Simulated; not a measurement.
## Molecular dynamics of ZnHCl2F (part 1 of 5)

System: ZnHCl2F.
Method: RHF/def2-SVP.

It belongs to a series of runs on one base structure; here: dynamics from the highest image of the converged band.

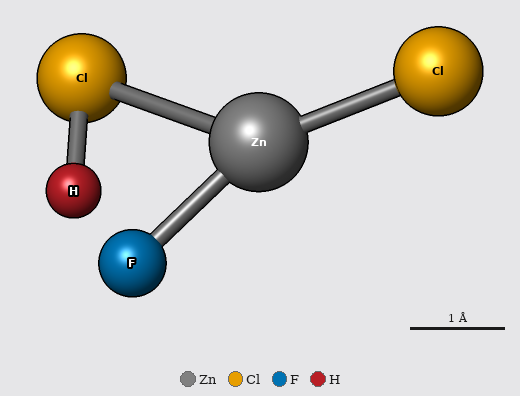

*The input geometry (ball-and-stick view, seen at a tilt). Sticks mark near contacts.*

## Results in brief

| quantity | value |
| --- | --- |
| outcome | finished |
| mean temperature over the second half | 383 K |
| trajectory | 200 steps, 100 fs |
| ensemble | nve |
| temperature in the input | 100.0 K |
| time step | 0.5 fs |
| potential energy (last step) | −76091.3549 eV |
| mean-field energy (last step) | −76091.3549 eV |
| largest force (length of the vector) (last step) | 0.277 eV/Å |
| hardware | 1 thread of Intel Xeon (Sapphire Rapids), 64 GiB of memory available, shared host |
| wall time | 5.3 min |
| peak memory | 0.18 GiB |

## Remarks

So short a trajectory is not equilibrated.

## The input
```yaml
crystal:
  periodic: [false, false, false]
  atoms:
    - { symbol: Zn, position_ang: [-0.517506, 5.0e-06, -0.16798] }
    - { symbol: Cl, position_ang: [0.081131, -7.2e-05, 2.259107] }
    - { symbol: Cl, position_ang: [0.519143, -2.4e-05, -2.03566] }
    - { symbol: F, position_ang: [-2.109125, 7.6e-05, 0.831001] }
    - { symbol: H, position_ang: [-1.288442, 1.4e-05, 1.863231] }
basis:
  gaussian: { orbitals: def2-SVP }
hamiltonian:
  xc: hf
md:
  timestep: 0.5
  n_steps: 200
  ensemble: nve
  temperature: 100.0
  initial_velocities: maxwell_boltzmann
  seed: 3787
```

Launch command:
```bash
dft run input.yaml --threads 1 --pin off --max-ram 2048MiB --backend cpu --events-out ev --progress --plain --runs-dir out
```

## What the program printed
```
Engine: dft, x86_64-unknown-linux-gnu
Functional definition: HF
  exchange = exact_x
  correlation = 0
852 factors; integrals over basis functions are off by at most 3.1e-4 eV
mean field evaluation 1: about -76089.1177 eV, gradient 3.0e1 eV
mean field evaluation 2: about -76089.3067 eV, gradient 3.1e1 eV
mean field evaluation 4: about -76091.2585 eV, gradient 2.2e0 eV
mean field evaluation 8: about -76091.2807 eV, gradient 2.5e-1 eV
mean field evaluation 16: about -76091.2810 eV, gradient 2.1e-5 eV
mean field -76091.28096505 eV, -2796.3029989430 hartree, gradient 2.1e-5 eV, S^2 0.000000; 0 other end points of the search recorded, 0 dependent functions left out
the calculation of the forces begins
reference -76091.28096505 eV, -2796.3029989430 hartree; 37, 37 occupied and 49, 49 virtual orbitals, 852 factors
md step     0: t =     0.00 fs  T =   100.0 K  F+E_penalty+E_count = -76091.28096505 eV  E_kin = 0.038778 eV  conserved = -76091.24218705 eV  (41 SCF iters)
these checks for a lower state are left out or cut short: starts, cluster_reference, orbital_swaps, neighbouring_geometries, increment
852 factors; integrals over basis functions are off by at most 3.1e-4 eV
mean field -76091.28098432 eV, -2796.3029996511 hartree, gradient 1.1e-5 eV, S^2 0.000000; 0 other end points of the search recorded, 0 dependent functions left out
the calculation of the forces begins
reference -76091.28098432 eV, -2796.3029996511 hartree; 37, 37 occupied and 49, 49 virtual orbitals, 852 factors
md step     1: t =     0.50 fs  T =   100.0 K  F+E_penalty+E_count = -76091.28098432 eV  E_kin = 0.038795 eV  conserved = -76091.24218884 eV  (38 SCF iters)
[... from here on the SCF iterations and repeated set-up lines of each step are left out, up to the last step ...]
md step     2: t =     1.00 fs  T =   100.3 K  F+E_penalty+E_count = -76091.28107529 eV  E_kin = 0.038885 eV  conserved = -76091.24219040 eV  (37 SCF iters)
md step     3: t =     1.50 fs  T =   100.6 K  F+E_penalty+E_count = -76091.28122077 eV  E_kin = 0.039029 eV  conserved = -76091.24219177 eV  (37 SCF iters)
md step     4: t =     2.00 fs  T =   101.1 K  F+E_penalty+E_count = -76091.28140718 eV  E_kin = 0.039214 eV  conserved = -76091.24219290 eV  (37 SCF iters)
md step     5: t =     2.50 fs  T =   101.7 K  F+E_penalty+E_count = -76091.28162475 eV  E_kin = 0.039431 eV  conserved = -76091.24219378 eV  (37 SCF iters)
md step     6: t =     3.00 fs  T =   102.3 K  F+E_penalty+E_count = -76091.28186799 eV  E_kin = 0.039674 eV  conserved = -76091.24219435 eV  (37 SCF iters)
md step     7: t =     3.50 fs  T =   103.0 K  F+E_penalty+E_count = -76091.28213624 eV  E_kin = 0.039942 eV  conserved = -76091.24219456 eV  (37 SCF iters)
md step     8: t =     4.00 fs  T =   103.8 K  F+E_penalty+E_count = -76091.28243425 eV  E_kin = 0.040240 eV  conserved = -76091.24219441 eV  (37 SCF iters)
md step     9: t =     4.50 fs  T =   104.6 K  F+E_penalty+E_count = -76091.28277232 eV  E_kin = 0.040578 eV  conserved = -76091.24219387 eV  (37 SCF iters)
md step    10: t =     5.00 fs  T =   105.7 K  F+E_penalty+E_count = -76091.28316603 eV  E_kin = 0.040973 eV  conserved = -76091.24219302 eV  (37 SCF iters)
md step    11: t =     5.50 fs  T =   106.9 K  F+E_penalty+E_count = -76091.28363521 eV  E_kin = 0.041443 eV  conserved = -76091.24219196 eV  (37 SCF iters)
md step    12: t =     6.00 fs  T =   108.3 K  F+E_penalty+E_count = -76091.28420188 eV  E_kin = 0.042011 eV  conserved = -76091.24219086 eV  (38 SCF iters)
md step    13: t =     6.50 fs  T =   110.1 K  F+E_penalty+E_count = -76091.28488752 eV  E_kin = 0.042698 eV  conserved = -76091.24218995 eV  (38 SCF iters)
md step    14: t =     7.00 fs  T =   112.2 K  F+E_penalty+E_count = -76091.28570957 eV  E_kin = 0.043520 eV  conserved = -76091.24218944 eV  (39 SCF iters)
md step    15: t =     7.50 fs  T =   114.7 K  F+E_penalty+E_count = -76091.28667799 eV  E_kin = 0.044488 eV  conserved = -76091.24218953 eV  (39 SCF iters)
md step    16: t =     8.00 fs  T =   117.6 K  F+E_penalty+E_count = -76091.28779234 eV  E_kin = 0.045602 eV  conserved = -76091.24219025 eV  (39 SCF iters)
md step    17: t =     8.50 fs  T =   120.8 K  F+E_penalty+E_count = -76091.28904058 eV  E_kin = 0.046849 eV  conserved = -76091.24219173 eV  (39 SCF iters)
md step    18: t =     9.00 fs  T =   124.3 K  F+E_penalty+E_count = -76091.29039913 eV  E_kin = 0.048205 eV  conserved = -76091.24219375 eV  (39 SCF iters)
md step    19: t =     9.50 fs  T =   128.0 K  F+E_penalty+E_count = -76091.29183592 eV  E_kin = 0.049640 eV  conserved = -76091.24219601 eV  (39 SCF iters)
md step    20: t =    10.00 fs  T =   131.8 K  F+E_penalty+E_count = -76091.29331501 eV  E_kin = 0.051117 eV  conserved = -76091.24219812 eV  (39 SCF iters)
md step    21: t =    10.50 fs  T =   135.7 K  F+E_penalty+E_count = -76091.29480276 eV  E_kin = 0.052603 eV  conserved = -76091.24219971 eV  (65 SCF iters)
md step    22: t =    11.00 fs  T =   139.4 K  F+E_penalty+E_count = -76091.29627395 eV  E_kin = 0.054074 eV  conserved = -76091.24220044 eV  (39 SCF iters)
md step    23: t =    11.50 fs  T =   143.2 K  F+E_penalty+E_count = -76091.29771710 eV  E_kin = 0.055517 eV  conserved = -76091.24220008 eV  (39 SCF iters)
md step    24: t =    12.00 fs  T =   146.8 K  F+E_penalty+E_count = -76091.29913761 eV  E_kin = 0.056939 eV  conserved = -76091.24219869 eV  (39 SCF iters)
md step    25: t =    12.50 fs  T =   150.5 K  F+E_penalty+E_count = -76091.30055771 eV  E_kin = 0.058361 eV  conserved = -76091.24219642 eV  (39 SCF iters)
md step    26: t =    13.00 fs  T =   154.3 K  F+E_penalty+E_count = -76091.30201353 eV  E_kin = 0.059820 eV  conserved = -76091.24219368 eV  (39 SCF iters)
md step    27: t =    13.50 fs  T =   158.2 K  F+E_penalty+E_count = -76091.30354904 eV  E_kin = 0.061358 eV  conserved = -76091.24219099 eV  (39 SCF iters)
md step    28: t =    14.00 fs  T =   162.5 K  F+E_penalty+E_count = -76091.30520795 eV  E_kin = 0.063019 eV  conserved = -76091.24218881 eV  (39 SCF iters)
md step    29: t =    14.50 fs  T =   167.2 K  F+E_penalty+E_count = -76091.30702539 eV  E_kin = 0.064838 eV  conserved = -76091.24218770 eV  (39 SCF iters)
md step    30: t =    15.00 fs  T =   172.3 K  F+E_penalty+E_count = -76091.30901984 eV  E_kin = 0.066832 eV  conserved = -76091.24218796 eV  (39 SCF iters)
md step    31: t =    15.50 fs  T =   177.9 K  F+E_penalty+E_count = -76091.31118835 eV  E_kin = 0.068998 eV  conserved = -76091.24218990 eV  (39 SCF iters)
md step    32: t =    16.00 fs  T =   183.9 K  F+E_penalty+E_count = -76091.31350440 eV  E_kin = 0.071311 eV  conserved = -76091.24219297 eV  (39 SCF iters)
md step    33: t =    16.50 fs  T =   190.1 K  F+E_penalty+E_count = -76091.31592246 eV  E_kin = 0.073726 eV  conserved = -76091.24219680 eV  (39 SCF iters)
md step    34: t =    17.00 fs  T =   196.5 K  F+E_penalty+E_count = -76091.31838563 eV  E_kin = 0.076185 eV  conserved = -76091.24220064 eV  (39 SCF iters)
md step    35: t =    17.50 fs  T =   202.8 K  F+E_penalty+E_count = -76091.32083774 eV  E_kin = 0.078634 eV  conserved = -76091.24220362 eV  (39 SCF iters)
md step    36: t =    18.00 fs  T =   209.0 K  F+E_penalty+E_count = -76091.32323690 eV  E_kin = 0.081032 eV  conserved = -76091.24220505 eV  (39 SCF iters)
md step    37: t =    18.50 fs  T =   215.0 K  F+E_penalty+E_count = -76091.32556727 eV  E_kin = 0.083363 eV  conserved = -76091.24220474 eV  (39 SCF iters)
md step    38: t =    19.00 fs  T =   220.9 K  F+E_penalty+E_count = -76091.32784426 eV  E_kin = 0.085642 eV  conserved = -76091.24220204 eV  (39 SCF iters)
md step    39: t =    19.50 fs  T =   226.7 K  F+E_penalty+E_count = -76091.33011497 eV  E_kin = 0.087917 eV  conserved = -76091.24219798 eV  (39 SCF iters)
md step    40: t =    20.00 fs  T =   232.7 K  F+E_penalty+E_count = -76091.33244600 eV  E_kin = 0.090252 eV  conserved = -76091.24219372 eV  (39 SCF iters)
md step    41: t =    20.50 fs  T =   239.1 K  F+E_penalty+E_count = -76091.33490597 eV  E_kin = 0.092715 eV  conserved = -76091.24219059 eV  (39 SCF iters)
md step    42: t =    21.00 fs  T =   245.9 K  F+E_penalty+E_count = -76091.33754504 eV  E_kin = 0.095355 eV  conserved = -76091.24218967 eV  (39 SCF iters)
md step    43: t =    21.50 fs  T =   253.2 K  F+E_penalty+E_count = -76091.34037791 eV  E_kin = 0.098186 eV  conserved = -76091.24219149 eV  (39 SCF iters)
md step    44: t =    22.00 fs  T =   260.9 K  F+E_penalty+E_count = -76091.34337612 eV  E_kin = 0.101180 eV  conserved = -76091.24219578 eV  (39 SCF iters)
md step    45: t =    22.50 fs  T =   268.9 K  F+E_penalty+E_count = -76091.34647261 eV  E_kin = 0.104271 eV  conserved = -76091.24220153 eV  (38 SCF iters)
md step    46: t =    23.00 fs  T =   276.9 K  F+E_penalty+E_count = -76091.34957757 eV  E_kin = 0.107370 eV  conserved = -76091.24220712 eV  (39 SCF iters)
md step    47: t =    23.50 fs  T =   284.7 K  F+E_penalty+E_count = -76091.35260198 eV  E_kin = 0.110391 eV  conserved = -76091.24221135 eV  (39 SCF iters)
md step    48: t =    24.00 fs  T =   292.1 K  F+E_penalty+E_count = -76091.35547960 eV  E_kin = 0.113267 eV  conserved = -76091.24221307 eV  (39 SCF iters)
md step    49: t =    24.50 fs  T =   299.1 K  F+E_penalty+E_count = -76091.35818374 eV  E_kin = 0.115972 eV  conserved = -76091.24221195 eV  (39 SCF iters)
md step    50: t =    25.00 fs  T =   305.6 K  F+E_penalty+E_count = -76091.36073229 eV  E_kin = 0.118524 eV  conserved = -76091.24220843 eV  (39 SCF iters)
md step    51: t =    25.50 fs  T =   312.0 K  F+E_penalty+E_count = -76091.36318080 eV  E_kin = 0.120977 eV  conserved = -76091.24220358 eV  (39 SCF iters)
md step    52: t =    26.00 fs  T =   318.2 K  F+E_penalty+E_count = -76091.36560586 eV  E_kin = 0.123407 eV  conserved = -76091.24219884 eV  (39 SCF iters)
md step    53: t =    26.50 fs  T =   324.6 K  F+E_penalty+E_count = -76091.36808290 eV  E_kin = 0.125887 eV  conserved = -76091.24219549 eV  (39 SCF iters)
md step    54: t =    27.00 fs  T =   331.3 K  F+E_penalty+E_count = -76091.37066494 eV  E_kin = 0.128470 eV  conserved = -76091.24219458 eV  (39 SCF iters)
md step    55: t =    27.50 fs  T =   338.3 K  F+E_penalty+E_count = -76091.37336644 eV  E_kin = 0.131170 eV  conserved = -76091.24219647 eV  (65 SCF iters)
md step    56: t =    28.00 fs  T =   345.4 K  F+E_penalty+E_count = -76091.37615727 eV  E_kin = 0.133956 eV  conserved = -76091.24220096 eV  (39 SCF iters)
md step    57: t =    28.50 fs  T =   352.7 K  F+E_penalty+E_count = -76091.37896758 eV  E_kin = 0.136761 eV  conserved = -76091.24220695 eV  (39 SCF iters)
md step    58: t =    29.00 fs  T =   359.7 K  F+E_penalty+E_count = -76091.38170432 eV  E_kin = 0.139491 eV  conserved = -76091.24221300 eV  (39 SCF iters)
md step    59: t =    29.50 fs  T =   366.3 K  F+E_penalty+E_count = -76091.38427461 eV  E_kin = 0.142057 eV  conserved = -76091.24221745 eV  (39 SCF iters)
md step    60: t =    30.00 fs  T =   372.4 K  F+E_penalty+E_count = -76091.38661139 eV  E_kin = 0.144392 eV  conserved = -76091.24221894 eV  (39 SCF iters)
md step    61: t =    30.50 fs  T =   377.7 K  F+E_penalty+E_count = -76091.38869377 eV  E_kin = 0.146477 eV  conserved = -76091.24221695 eV  (39 SCF iters)
md step    62: t =    31.00 fs  T =   382.5 K  F+E_penalty+E_count = -76091.39055523 eV  E_kin = 0.148343 eV  conserved = -76091.24221188 eV  (39 SCF iters)
md step    63: t =    31.50 fs  T =   387.0 K  F+E_penalty+E_count = -76091.39227635 eV  E_kin = 0.150071 eV  conserved = -76091.24220527 eV  (39 SCF iters)
md step    64: t =    32.00 fs  T =   391.4 K  F+E_penalty+E_count = -76091.39396166 eV  E_kin = 0.151763 eV  conserved = -76091.24219907 eV  (39 SCF iters)
md step    65: t =    32.50 fs  T =   395.9 K  F+E_penalty+E_count = -76091.39570809 eV  E_kin = 0.153513 eV  conserved = -76091.24219534 eV  (39 SCF iters)
md step    66: t =    33.00 fs  T =   400.7 K  F+E_penalty+E_count = -76091.39757376 eV  E_kin = 0.155378 eV  conserved = -76091.24219529 eV  (39 SCF iters)
md step    67: t =    33.50 fs  T =   405.8 K  F+E_penalty+E_count = -76091.39955889 eV  E_kin = 0.157360 eV  conserved = -76091.24219903 eV  (39 SCF iters)
md step    68: t =    34.00 fs  T =   411.1 K  F+E_penalty+E_count = -76091.40160511 eV  E_kin = 0.159400 eV  conserved = -76091.24220524 eV  (39 SCF iters)
md step    69: t =    34.50 fs  T =   416.2 K  F+E_penalty+E_count = -76091.40361459 eV  E_kin = 0.161403 eV  conserved = -76091.24221196 eV  (39 SCF iters)
md step    70: t =    35.00 fs  T =   421.0 K  F+E_penalty+E_count = -76091.40548154 eV  E_kin = 0.163265 eV  conserved = -76091.24221701 eV  (39 SCF iters)
md step    71: t =    35.50 fs  T =   425.3 K  F+E_penalty+E_count = -76091.40712581 eV  E_kin = 0.164907 eV  conserved = -76091.24221883 eV  (39 SCF iters)
md step    72: t =    36.00 fs  T =   428.9 K  F+E_penalty+E_count = -76091.40851767 eV  E_kin = 0.166301 eV  conserved = -76091.24221689 eV  (39 SCF iters)
md step    73: t =    36.50 fs  T =   431.9 K  F+E_penalty+E_count = -76091.40968631 eV  E_kin = 0.167475 eV  conserved = -76091.24221180 eV  (39 SCF iters)
md step    74: t =    37.00 fs  T =   434.5 K  F+E_penalty+E_count = -76091.41071056 eV  E_kin = 0.168506 eV  conserved = -76091.24220505 eV  (39 SCF iters)
md step    75: t =    37.50 fs  T =   437.1 K  F+E_penalty+E_count = -76091.41169575 eV  E_kin = 0.169497 eV  conserved = -76091.24219852 eV  (39 SCF iters)
md step    76: t =    38.00 fs  T =   439.8 K  F+E_penalty+E_count = -76091.41274375 eV  E_kin = 0.170550 eV  conserved = -76091.24219402 eV  (39 SCF iters)
md step    77: t =    38.50 fs  T =   442.9 K  F+E_penalty+E_count = -76091.41392472 eV  E_kin = 0.171732 eV  conserved = -76091.24219275 eV  (39 SCF iters)
md step    78: t =    39.00 fs  T =   446.3 K  F+E_penalty+E_count = -76091.41525800 eV  E_kin = 0.173063 eV  conserved = -76091.24219504 eV  (39 SCF iters)
md step    79: t =    39.50 fs  T =   450.0 K  F+E_penalty+E_count = -76091.41670682 eV  E_kin = 0.174507 eV  conserved = -76091.24220027 eV  (39 SCF iters)
md step    80: t =    40.00 fs  T =   453.8 K  F+E_penalty+E_count = -76091.41818858 eV  E_kin = 0.175982 eV  conserved = -76091.24220700 eV  (39 SCF iters)
md step    81: t =    40.50 fs  T =   457.4 K  F+E_penalty+E_count = -76091.41959804 eV  E_kin = 0.177385 eV  conserved = -76091.24221320 eV  (39 SCF iters)
md step    82: t =    41.00 fs  T =   460.6 K  F+E_penalty+E_count = -76091.42083840 eV  E_kin = 0.178621 eV  conserved = -76091.24221700 eV  (39 SCF iters)
md step    83: t =    41.50 fs  T =   463.2 K  F+E_penalty+E_count = -76091.42185101 eV  E_kin = 0.179634 eV  conserved = -76091.24221709 eV  (39 SCF iters)
md step    84: t =    42.00 fs  T =   465.3 K  F+E_penalty+E_count = -76091.42263541 eV  E_kin = 0.180422 eV  conserved = -76091.24221331 eV  (39 SCF iters)
md step    85: t =    42.50 fs  T =   466.9 K  F+E_penalty+E_count = -76091.42325188 eV  E_kin = 0.181045 eV  conserved = -76091.24220669 eV  (39 SCF iters)
md step    86: t =    43.00 fs  T =   468.3 K  F+E_penalty+E_count = -76091.42380453 eV  E_kin = 0.181605 eV  conserved = -76091.24219939 eV  (39 SCF iters)
md step    87: t =    43.50 fs  T =   469.9 K  F+E_penalty+E_count = -76091.42440812 eV  E_kin = 0.182214 eV  conserved = -76091.24219376 eV  (39 SCF iters)
md step    88: t =    44.00 fs  T =   471.8 K  F+E_penalty+E_count = -76091.42515026 eV  E_kin = 0.182958 eV  conserved = -76091.24219207 eV  (39 SCF iters)
md step    89: t =    44.50 fs  T =   474.1 K  F+E_penalty+E_count = -76091.42605980 eV  E_kin = 0.183865 eV  conserved = -76091.24219458 eV  (65 SCF iters)
md step    90: t =    45.00 fs  T =   476.8 K  F+E_penalty+E_count = -76091.42709674 eV  E_kin = 0.184896 eV  conserved = -76091.24220076 eV  (39 SCF iters)
md step    91: t =    45.50 fs  T =   479.5 K  F+E_penalty+E_count = -76091.42816348 eV  E_kin = 0.185955 eV  conserved = -76091.24220860 eV  (39 SCF iters)
md step    92: t =    46.00 fs  T =   482.0 K  F+E_penalty+E_count = -76091.42913624 eV  E_kin = 0.186921 eV  conserved = -76091.24221551 eV  (39 SCF iters)
md step    93: t =    46.50 fs  T =   484.0 K  F+E_penalty+E_count = -76091.42990461 eV  E_kin = 0.187685 eV  conserved = -76091.24221947 eV  (39 SCF iters)
md step    94: t =    47.00 fs  T =   485.3 K  F+E_penalty+E_count = -76091.43040481 eV  E_kin = 0.188185 eV  conserved = -76091.24221934 eV  (39 SCF iters)
md step    95: t =    47.50 fs  T =   485.9 K  F+E_penalty+E_count = -76091.43063724 eV  E_kin = 0.188422 eV  conserved = -76091.24221534 eV  (39 SCF iters)
md step    96: t =    48.00 fs  T =   486.0 K  F+E_penalty+E_count = -76091.43066320 eV  E_kin = 0.188454 eV  conserved = -76091.24220884 eV  (39 SCF iters)
md step    97: t =    48.50 fs  T =   485.8 K  F+E_penalty+E_count = -76091.43058333 eV  E_kin = 0.188381 eV  conserved = -76091.24220191 eV  (39 SCF iters)
md step    98: t =    49.00 fs  T =   485.6 K  F+E_penalty+E_count = -76091.43050563 eV  E_kin = 0.188309 eV  conserved = -76091.24219662 eV  (39 SCF iters)
md step    99: t =    49.50 fs  T =   485.6 K  F+E_penalty+E_count = -76091.43051240 eV  E_kin = 0.188318 eV  conserved = -76091.24219457 eV  (39 SCF iters)
md step   100: t =    50.00 fs  T =   485.9 K  F+E_penalty+E_count = -76091.43063548 eV  E_kin = 0.188439 eV  conserved = -76091.24219639 eV  (39 SCF iters)
md step   101: t =    50.50 fs  T =   486.5 K  F+E_penalty+E_count = -76091.43084623 eV  E_kin = 0.188645 eV  conserved = -76091.24220155 eV  (39 SCF iters)
md step   102: t =    51.00 fs  T =   487.0 K  F+E_penalty+E_count = -76091.43106308 eV  E_kin = 0.188854 eV  conserved = -76091.24220863 eV  (39 SCF iters)
md step   103: t =    51.50 fs  T =   487.3 K  F+E_penalty+E_count = -76091.43117446 eV  E_kin = 0.188959 eV  conserved = -76091.24221555 eV  (39 SCF iters)
md step   104: t =    52.00 fs  T =   487.0 K  F+E_penalty+E_count = -76091.43107188 eV  E_kin = 0.188852 eV  conserved = -76091.24222014 eV  (39 SCF iters)
md step   105: t =    52.50 fs  T =   486.0 K  F+E_penalty+E_count = -76091.43068380 eV  E_kin = 0.188463 eV  conserved = -76091.24222084 eV  (39 SCF iters)
md step   106: t =    53.00 fs  T =   484.3 K  F+E_penalty+E_count = -76091.43000003 eV  E_kin = 0.187783 eV  conserved = -76091.24221719 eV  (39 SCF iters)
md step   107: t =    53.50 fs  T =   481.9 K  F+E_penalty+E_count = -76091.42907815 eV  E_kin = 0.186868 eV  conserved = -76091.24221020 eV  (39 SCF iters)
md step   108: t =    54.00 fs  T =   479.2 K  F+E_penalty+E_count = -76091.42802794 eV  E_kin = 0.185826 eV  conserved = -76091.24220200 eV  (39 SCF iters)
md step   109: t =    54.50 fs  T =   476.5 K  F+E_penalty+E_count = -76091.42697740 eV  E_kin = 0.184782 eV  conserved = -76091.24219515 eV  (39 SCF iters)
md step   110: t =    55.00 fs  T =   474.1 K  F+E_penalty+E_count = -76091.42603160 eV  E_kin = 0.183839 eV  conserved = -76091.24219212 eV  (39 SCF iters)
md step   111: t =    55.50 fs  T =   472.0 K  F+E_penalty+E_count = -76091.42523724 eV  E_kin = 0.183043 eV  conserved = -76091.24219381 eV  (39 SCF iters)
md step   112: t =    56.00 fs  T =   470.3 K  F+E_penalty+E_count = -76091.42457340 eV  E_kin = 0.182369 eV  conserved = -76091.24220468 eV  (39 SCF iters)
```
